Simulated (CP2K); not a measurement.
# Near-edge X-ray absorption of 2-methylpyrimidine by TDDFT, part 2 of 2

Where do the core excitations of 2-methylpyrimidine lie (C K edge), and which settings decide that?

CP2K 2026.2; core excitations of 2-methylpyrimidine by linear-response TDDFT with core-valence separation.

So far. Step 2 (Relaxing the start structure): The optimisation converged. Bond lengths (Å): C1–C2 1.501, C2–N3 1.350, C2–N7 1.349, N3–C4 1.342, C4–C5 1.394, C5–C6 1.394, C6–N7 1.343, C–H 1.089 to 1.101.

## 4. GW2X correction, C K edge

Level of this step: core excitations by linear-response TDDFT with core-valence separation, all-electron GAPW, PBEh(45%), GW2X correction of the core level (CP2K).

Changed: GW2X switched on. The orbitals of the earlier run with this functional and basis are copied in, so most of the SCF is skipped.

run.inp reads:

```
&GLOBAL
  PROJECT mol
  RUN_TYPE ENERGY
  PRINT_LEVEL LOW
  PREFERRED_DIAG_LIBRARY SCALAPACK
&END GLOBAL
&FORCE_EVAL
  &DFT
    BASIS_SET_FILE_NAME EMSL_BASIS_SETS
    POTENTIAL_FILE_NAME POTENTIAL
    AUTO_BASIS RI_XAS MEDIUM
    CHARGE 0
    &MGRID
      CUTOFF 300
      REL_CUTOFF 50
      NGRIDS 5
    &END MGRID
    &QS
      METHOD GAPW
    &END QS
    &POISSON
      PERIODIC NONE
      PSOLVER WAVELET
    &END POISSON
    &SCF
      SCF_GUESS RESTART
      EPS_SCF 1.0E-07
      MAX_SCF 60
    &END SCF
    &XC
      &XC_FUNCTIONAL
        &HYB_GGA_XC_PBEH
          _BETA 0.45
        &END HYB_GGA_XC_PBEH
      &END XC_FUNCTIONAL
      &HF
        FRACTION 0.45
        &MEMORY
          MAX_MEMORY 4800
        &END MEMORY
      &END HF
    &END XC
    &XAS_TDP
      &DONOR_STATES
        DEFINE_EXCITED BY_INDEX
        ATOM_LIST 1 2 4 5
        STATE_TYPES 1s 1s 1s 1s
        N_SEARCH 7
        LOCALIZE
      &END DONOR_STATES
      TAMM_DANCOFF T
      N_EXCITED 30
      GRID C 150 200
      &KERNEL
        RI_REGION 3
        &XC_FUNCTIONAL
          &HYB_GGA_XC_PBEH
            _BETA 0.45
          &END HYB_GGA_XC_PBEH
        &END XC_FUNCTIONAL
        &EXACT_EXCHANGE
          FRACTION 0.45
        &END EXACT_EXCHANGE
      &END KERNEL
      &GW2X
      &END GW2X
    &END XAS_TDP
    &LOCALIZE
    &END LOCALIZE
  &END DFT
  &SUBSYS
    &CELL
      ABC 14 14 14
      PERIODIC NONE
    &END CELL
    &TOPOLOGY
      &CENTER_COORDINATES
      &END CENTER_COORDINATES
    &END TOPOLOGY
    &COORD
      C     2.214219   -0.179831    0.109537
      C     0.721889   -0.058776    0.002950
      N     0.207086    1.177653   -0.164335
      C    -1.130999    1.270831   -0.203385
      C    -1.964458    0.159992   -0.085189
      C    -1.329846   -1.072790    0.061587
      N     0.006275   -1.197007    0.107591
      H     2.546432   -1.161747   -0.244634
      H     2.709660    0.622983   -0.446896
      H     2.512330   -0.088449    1.165485
      H    -1.539615    2.276343   -0.334925
      H    -3.048861    0.250057   -0.113588
      H    -1.904113   -1.999258    0.145802
    &END COORD
    &KIND C
      BASIS_SET aug-cc-pVDZ
      POTENTIAL ALL
    &END KIND
    &KIND N
      BASIS_SET aug-cc-pVDZ
      POTENTIAL ALL
    &END KIND
    &KIND H
      BASIS_SET aug-cc-pVDZ
      POTENTIAL ALL
    &END KIND
  &END SUBSYS
&END FORCE_EVAL
```

Command:

```console
$ OMP_NUM_THREADS=2 cp2k.psmp -i run.inp -o run.out
```

Numbers of over 12 decimals in the logs are rounded to 6 here.

The program printed:

```text
 [... SCF ...]
 Total energy:                                              -303.349873
 [...]
  # Start of calculations for donor state of type 1s for atom   2 of kind C
    The following localized MO(s) have been associated with the donor state(s)
    based on the overlap with the components of a minimal STO basis:
                                             Spin   MO index     overlap(sum)
                                                1          3          0.99767
    The next best overlap for spin 1 is 0.00000 for MO with index    1
    Mulliken population analysis retricted to the associated MO(s) yields:
                                                  Spin  MO index     charge
                                                     1         3      0.998
    - GW2X correction for donor MO with spin  1 and MO index    3:
                             iteration                convergence (eV)
                                     1                       11.540420
                                     2                        2.105270
                                     3                        0.027576
                                     4                        0.000004
      Final GW2X shift for this donor MO (eV):   5.422986
    Calculations done:
    First singlet XAS excitation energy (eV):                287.683113
    Ionization potentials for XPS (GW2X):                    293.579191
  # Start of calculations for donor state of type 1s for atom   4 of kind C
    The following localized MO(s) have been associated with the donor state(s)
    based on the overlap with the components of a minimal STO basis:
                                             Spin   MO index     overlap(sum)
                                                1          5          0.98668
    The next best overlap for spin 1 is 0.00000 for MO with index    1
    Mulliken population analysis retricted to the associated MO(s) yields:
                                                  Spin  MO index     charge
                                                     1         5      0.986
    - GW2X correction for donor MO with spin  1 and MO index    5:
                             iteration                convergence (eV)
[...]
Final GW2X shift for this donor MO (eV):   5.883635
    Calculations done:
    First singlet XAS excitation energy (eV):                287.383393
    Ionization potentials for XPS (GW2X):                    293.439298
  # Computing the RI 3-center Exchange integrals for batch    2(/   2) of 2 atoms of kind: C
  # Start of calculations for donor state of type 1s for atom   1 of kind C
    The following localized MO(s) have been associated with the donor state(s)
    based on the overlap with the components of a minimal STO basis:
                                             Spin   MO index     overlap(sum)
                                                1          7          0.98988
    The next best overlap for spin 1 is 0.00000 for MO with index    1
    Mulliken population analysis retricted to the associated MO(s) yields:
                                                  Spin  MO index     charge
                                                     1         7      0.989
    - GW2X correction for donor MO with spin  1 and MO index    7:
                             iteration                convergence (eV)
[...]
Final GW2X shift for this donor MO (eV):   6.383354
    Calculations done:
    First singlet XAS excitation energy (eV):                289.184599
    Ionization potentials for XPS (GW2X):                    292.130885
  # Start of calculations for donor state of type 1s for atom   5 of kind C
    The following localized MO(s) have been associated with the donor state(s)
    based on the overlap with the components of a minimal STO basis:
                                             Spin   MO index     overlap(sum)
                                                1          6          0.98454
    The next best overlap for spin 1 is 0.00000 for MO with index    1
    Mulliken population analysis retricted to the associated MO(s) yields:
                                                  Spin  MO index     charge
                                                     1         6      0.984
    - GW2X correction for donor MO with spin  1 and MO index    6:
                             iteration                convergence (eV)
[...]
3                        0.028433
                                     4                        0.000005
      Final GW2X shift for this donor MO (eV):   5.761767
    Calculations done:
    First singlet XAS excitation energy (eV):                287.303455
    Ionization potentials for XPS (GW2X):                    292.247941
  !===========================================================================!
  !     End of TDDFPT driven X-rays absorption spectroscopy calculations      !
  !===========================================================================!
 ENERGY| Total FORCE_EVAL ( QS ) energy [hartree]           -301.754282
```

Run time: 50 s. Hardware: 2 threads of Arm Neoverse V1, shared host; peak memory 2.8 GiB; 90 s of CPU time.

The closing ENERGY line (-301.754 Ha) differs from the SCF total energy (-303.350 Ha); it is printed after the GW2X step and isn't used here.

Against PBEh(45%) in aug-cc-pVDZ, the leading lines move by +6.39 eV (C1, to 291.15), +5.42 eV (C2, to 287.68), +5.88 eV (C4, to 287.38) and +5.76 eV (C5, to 287.30).

```csv
atom,GW2X shift (eV),core ionisation energy (eV),leading line (eV),term value (eV)
C1,6.38,292.13,291.15,0.98
C2,5.42,293.58,287.68,5.90
C4,5.88,293.44,287.38,6.06
C5,5.76,292.25,287.30,4.95
```

## 5. Another functional, C K edge

Changed: functional from PBEh(45%) to PBE0.

run.inp reads:

```
&GLOBAL
  PROJECT mol
  RUN_TYPE ENERGY
  PRINT_LEVEL LOW
  PREFERRED_DIAG_LIBRARY SCALAPACK
&END GLOBAL
&FORCE_EVAL
  &DFT
    BASIS_SET_FILE_NAME EMSL_BASIS_SETS
    POTENTIAL_FILE_NAME POTENTIAL
    AUTO_BASIS RI_XAS MEDIUM
    CHARGE 0
    &MGRID
      CUTOFF 300
      REL_CUTOFF 50
      NGRIDS 5
    &END MGRID
    &QS
      METHOD GAPW
    &END QS
    &POISSON
      PERIODIC NONE
      PSOLVER WAVELET
    &END POISSON
    &SCF
      SCF_GUESS ATOMIC
      EPS_SCF 1.0E-07
      MAX_SCF 60
    &END SCF
    &XC
      &XC_FUNCTIONAL
        &HYB_GGA_XC_PBEH
        &END HYB_GGA_XC_PBEH
      &END XC_FUNCTIONAL
      &HF
        FRACTION 0.25
        &MEMORY
          MAX_MEMORY 4800
        &END MEMORY
      &END HF
    &END XC
    &XAS_TDP
      &DONOR_STATES
        DEFINE_EXCITED BY_INDEX
        ATOM_LIST 1 2 4 5
        STATE_TYPES 1s 1s 1s 1s
        N_SEARCH 7
        LOCALIZE
      &END DONOR_STATES
      TAMM_DANCOFF T
      N_EXCITED 30
      GRID C 150 200
      &KERNEL
        RI_REGION 3
        &XC_FUNCTIONAL
          &HYB_GGA_XC_PBEH
          &END HYB_GGA_XC_PBEH
        &END XC_FUNCTIONAL
        &EXACT_EXCHANGE
          FRACTION 0.25
        &END EXACT_EXCHANGE
      &END KERNEL
    &END XAS_TDP
    &LOCALIZE
    &END LOCALIZE
  &END DFT
  &SUBSYS
    &CELL
      ABC 14 14 14
      PERIODIC NONE
    &END CELL
    &TOPOLOGY
      &CENTER_COORDINATES
      &END CENTER_COORDINATES
    &END TOPOLOGY
    &COORD
      C     2.214219   -0.179831    0.109537
      C     0.721889   -0.058776    0.002950
      N     0.207086    1.177653   -0.164335
      C    -1.130999    1.270831   -0.203385
      C    -1.964458    0.159992   -0.085189
      C    -1.329846   -1.072790    0.061587
      N     0.006275   -1.197007    0.107591
      H     2.546432   -1.161747   -0.244634
      H     2.709660    0.622983   -0.446896
      H     2.512330   -0.088449    1.165485
      H    -1.539615    2.276343   -0.334925
      H    -3.048861    0.250057   -0.113588
      H    -1.904113   -1.999258    0.145802
    &END COORD
    &KIND C
      BASIS_SET aug-cc-pVDZ
      POTENTIAL ALL
    &END KIND
    &KIND N
      BASIS_SET aug-cc-pVDZ
      POTENTIAL ALL
    &END KIND
    &KIND H
      BASIS_SET aug-cc-pVDZ
      POTENTIAL ALL
    &END KIND
  &END SUBSYS
&END FORCE_EVAL
```

The program printed:

```text
 [... SCF ...]
 Total energy:                                              -303.327362
 [...]
  # Start of calculations for donor state of type 1s for atom   2 of kind C
    The following localized MO(s) have been associated with the donor state(s)
    based on the overlap with the components of a minimal STO basis:
                                             Spin   MO index     overlap(sum)
                                                1          3          0.99724
[...]
Mulliken population analysis retricted to the associated MO(s) yields:
                                                  Spin  MO index     charge
                                                     1         6      0.980
    Calculations done:
    First singlet XAS excitation energy (eV):                275.837248
  !===========================================================================!
  !     End of TDDFPT driven X-rays absorption spectroscopy calculations      !
  !===========================================================================!
 ENERGY| Total FORCE_EVAL ( QS ) energy [hartree]           -303.327362
```

Wall time 2 min (2 threads); peak memory 2.7 GiB; 3.5 min of CPU time.

Against PBEh(45%) in aug-cc-pVDZ, the leading lines move by -6.59 eV (C1, to 278.17), -5.29 eV (C2, to 276.97), -5.44 eV (C4, to 276.06) and -5.70 eV (C5, to 275.84); the strength of C1's goes from 0.0196 to 0.0039, so the two may not be the same state. The next line of C1 over the strength cut lies 0.09 eV higher, against 0.01.

## 6. Another basis, C K edge

Changed: basis from aug-cc-pVDZ to 6-311G**.

run.inp reads:

```
&GLOBAL
  PROJECT mol
  RUN_TYPE ENERGY
  PRINT_LEVEL LOW
  PREFERRED_DIAG_LIBRARY SCALAPACK
&END GLOBAL
&FORCE_EVAL
  &DFT
    BASIS_SET_FILE_NAME EMSL_BASIS_SETS
    POTENTIAL_FILE_NAME POTENTIAL
    AUTO_BASIS RI_XAS MEDIUM
    CHARGE 0
    &MGRID
      CUTOFF 300
      REL_CUTOFF 50
      NGRIDS 5
    &END MGRID
    &QS
      METHOD GAPW
    &END QS
    &POISSON
      PERIODIC NONE
      PSOLVER WAVELET
    &END POISSON
    &SCF
      SCF_GUESS ATOMIC
      EPS_SCF 1.0E-07
      MAX_SCF 60
    &END SCF
    &XC
      &XC_FUNCTIONAL
        &HYB_GGA_XC_PBEH
          _BETA 0.45
        &END HYB_GGA_XC_PBEH
      &END XC_FUNCTIONAL
      &HF
        FRACTION 0.45
        &MEMORY
          MAX_MEMORY 4800
        &END MEMORY
      &END HF
    &END XC
    &XAS_TDP
      &DONOR_STATES
        DEFINE_EXCITED BY_INDEX
        ATOM_LIST 1 2 4 5
        STATE_TYPES 1s 1s 1s 1s
        N_SEARCH 7
        LOCALIZE
      &END DONOR_STATES
      TAMM_DANCOFF T
      N_EXCITED 30
      GRID C 150 200
      &KERNEL
        RI_REGION 3
        &XC_FUNCTIONAL
          &HYB_GGA_XC_PBEH
            _BETA 0.45
          &END HYB_GGA_XC_PBEH
        &END XC_FUNCTIONAL
        &EXACT_EXCHANGE
          FRACTION 0.45
        &END EXACT_EXCHANGE
      &END KERNEL
    &END XAS_TDP
    &LOCALIZE
    &END LOCALIZE
  &END DFT
  &SUBSYS
    &CELL
      ABC 14 14 14
      PERIODIC NONE
    &END CELL
    &TOPOLOGY
      &CENTER_COORDINATES
      &END CENTER_COORDINATES
    &END TOPOLOGY
    &COORD
      C     2.214219   -0.179831    0.109537
      C     0.721889   -0.058776    0.002950
      N     0.207086    1.177653   -0.164335
      C    -1.130999    1.270831   -0.203385
      C    -1.964458    0.159992   -0.085189
      C    -1.329846   -1.072790    0.061587
      N     0.006275   -1.197007    0.107591
      H     2.546432   -1.161747   -0.244634
      H     2.709660    0.622983   -0.446896
      H     2.512330   -0.088449    1.165485
      H    -1.539615    2.276343   -0.334925
      H    -3.048861    0.250057   -0.113588
      H    -1.904113   -1.999258    0.145802
    &END COORD
    &KIND C
      BASIS_SET 6-311G**
      POTENTIAL ALL
    &END KIND
    &KIND N
      BASIS_SET 6-311G**
      POTENTIAL ALL
    &END KIND
    &KIND H
      BASIS_SET 6-311G**
      POTENTIAL ALL
    &END KIND
  &END SUBSYS
&END FORCE_EVAL
```

The program printed:

```text
 [... SCF ...]
 Total energy:                                              -303.376259
 [...]
  # Start of calculations for donor state of type 1s for atom   2 of kind C
    The following localized MO(s) have been associated with the donor state(s)
    based on the overlap with the components of a minimal STO basis:
                                             Spin   MO index     overlap(sum)
                                                1          3          1.00011
[...]
Mulliken population analysis retricted to the associated MO(s) yields:
                                                  Spin  MO index     charge
                                                     1         6      1.000
    Calculations done:
    First singlet XAS excitation energy (eV):                281.257756
  !===========================================================================!
  !     End of TDDFPT driven X-rays absorption spectroscopy calculations      !
  !===========================================================================!
 ENERGY| Total FORCE_EVAL ( QS ) energy [hartree]           -303.376259
```

The job ended after 67 s (2 threads; peak memory 1.8 GiB).

Against PBEh(45%) in aug-cc-pVDZ, the leading lines move by +0.37 eV (C1, to 285.13), -0.22 eV (C2, to 282.04), -0.25 eV (C4, to 281.25) and -0.28 eV (C5, to 281.26); the strength of C1's goes from 0.0196 to 0.0391. The next line of C1 over the strength cut lies 0.08 eV higher, against 0.01.

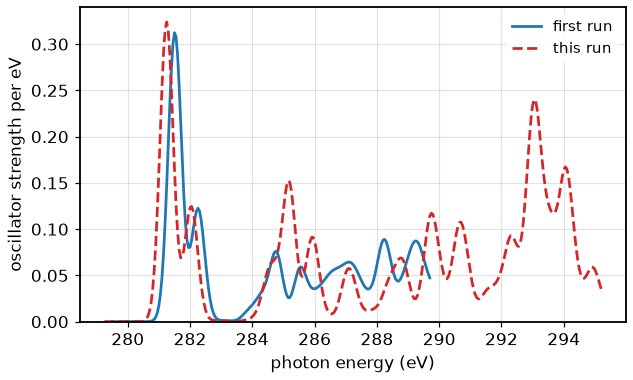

This run beside the first.

## 7. Full TDDFT, C K edge

Changed: the Tamm–Dancoff approximation dropped. The orbitals of the earlier run with this functional and basis are copied in, so most of the SCF is skipped.

run.inp reads:

```
&GLOBAL
  PROJECT mol
  RUN_TYPE ENERGY
  PRINT_LEVEL LOW
  PREFERRED_DIAG_LIBRARY SCALAPACK
&END GLOBAL
&FORCE_EVAL
  &DFT
    BASIS_SET_FILE_NAME EMSL_BASIS_SETS
    POTENTIAL_FILE_NAME POTENTIAL
    AUTO_BASIS RI_XAS MEDIUM
    CHARGE 0
    &MGRID
      CUTOFF 300
      REL_CUTOFF 50
      NGRIDS 5
    &END MGRID
    &QS
      METHOD GAPW
    &END QS
    &POISSON
      PERIODIC NONE
      PSOLVER WAVELET
    &END POISSON
    &SCF
      SCF_GUESS RESTART
      EPS_SCF 1.0E-07
      MAX_SCF 60
    &END SCF
    &XC
      &XC_FUNCTIONAL
        &HYB_GGA_XC_PBEH
          _BETA 0.45
        &END HYB_GGA_XC_PBEH
      &END XC_FUNCTIONAL
      &HF
        FRACTION 0.45
        &MEMORY
          MAX_MEMORY 4800
        &END MEMORY
      &END HF
    &END XC
    &XAS_TDP
      &DONOR_STATES
        DEFINE_EXCITED BY_INDEX
        ATOM_LIST 1 2 4 5
        STATE_TYPES 1s 1s 1s 1s
        N_SEARCH 7
        LOCALIZE
      &END DONOR_STATES
      TAMM_DANCOFF F
      N_EXCITED 30
      GRID C 150 200
      &KERNEL
        RI_REGION 3
        &XC_FUNCTIONAL
          &HYB_GGA_XC_PBEH
            _BETA 0.45
          &END HYB_GGA_XC_PBEH
        &END XC_FUNCTIONAL
        &EXACT_EXCHANGE
          FRACTION 0.45
        &END EXACT_EXCHANGE
      &END KERNEL
    &END XAS_TDP
    &LOCALIZE
    &END LOCALIZE
  &END DFT
  &SUBSYS
    &CELL
      ABC 14 14 14
      PERIODIC NONE
    &END CELL
    &TOPOLOGY
      &CENTER_COORDINATES
      &END CENTER_COORDINATES
    &END TOPOLOGY
    &COORD
      C     2.214219   -0.179831    0.109537
      C     0.721889   -0.058776    0.002950
      N     0.207086    1.177653   -0.164335
      C    -1.130999    1.270831   -0.203385
      C    -1.964458    0.159992   -0.085189
      C    -1.329846   -1.072790    0.061587
      N     0.006275   -1.197007    0.107591
      H     2.546432   -1.161747   -0.244634
      H     2.709660    0.622983   -0.446896
      H     2.512330   -0.088449    1.165485
      H    -1.539615    2.276343   -0.334925
      H    -3.048861    0.250057   -0.113588
      H    -1.904113   -1.999258    0.145802
    &END COORD
    &KIND C
      BASIS_SET aug-cc-pVDZ
      POTENTIAL ALL
    &END KIND
    &KIND N
      BASIS_SET aug-cc-pVDZ
      POTENTIAL ALL
    &END KIND
    &KIND H
      BASIS_SET aug-cc-pVDZ
      POTENTIAL ALL
    &END KIND
  &END SUBSYS
&END FORCE_EVAL
```

The program printed:

```text
 [... SCF ...]
 Total energy:                                              -303.349873
 [...]
  # Start of calculations for donor state of type 1s for atom   2 of kind C
    The following localized MO(s) have been associated with the donor state(s)
    based on the overlap with the components of a minimal STO basis:
                                             Spin   MO index     overlap(sum)
                                                1          3          0.99767
[...]
Mulliken population analysis retricted to the associated MO(s) yields:
                                                  Spin  MO index     charge
                                                     1         6      0.984
    Calculations done:
    First singlet XAS excitation energy (eV):                281.540922
  !===========================================================================!
  !     End of TDDFPT driven X-rays absorption spectroscopy calculations      !
  !===========================================================================!
 ENERGY| Total FORCE_EVAL ( QS ) energy [hartree]           -303.349873
```

Wall time 47 s (2 threads); peak memory 2.6 GiB; 84 s of CPU time.

Against PBEh(45%) in aug-cc-pVDZ, the leading lines stay where they were.

## 8. The C K edge level by level

```csv
level,exact exchange (%),C1 (eV),C2 (eV),C4 (eV),C5 (eV)
PBE0,25,278.17*,276.97,276.06,275.84
PBEh(45%),45,284.76*,282.26,281.50,281.54
PBEh(45%) + GW2X,45,291.15*,287.68,287.38,287.30
```

Leading lines; a star marks one with a weaker line over the strength cut below it.

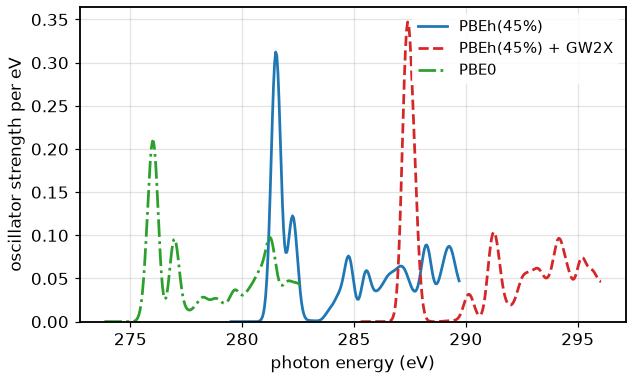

The spectrum at each level.

## 9. What came out

| Property | Result |
| --- | --- |
| C 1s ionisation energy, PBEh(45%) + GW2X | C1 292.13, C2 293.58, C4 293.44 and C5 292.25 eV |
| C K edge, leading lines, PBEh(45%) + GW2X | C1 291.15 eV, C2 287.68 eV, C4 287.38 eV and C5 287.30 eV |

**Reading.** At PBEh(45%) + GW2X the leading lines run from C5 (bonded to 2 C and H) to C1 (bonded to C and 3 H) over 3.85 eV. Lines are vertical, at one geometry, with no vibrational structure. GW2X ionisation energies and lines can be off by 1 to 2 eV either way, and a good line position may hide errors that cancel. These values hold no scalar relativity, about 0.1 eV for C 1s. Rydberg lines, and the discretised continuum above threshold, depend on the basis and the box.

[Banner, clock and machine lines of the logs are left out without a mark of their own.]

[Logs are printed without paths, hosts, clocks, repeated set-up lines and the standing remarks that a program may print on its own settings, such as how far it seeks lower states.]

[Hosts, paths, dates, database ids (printed as entryN), source tags and the programs' standing remarks are cut or masked in the printed files.]
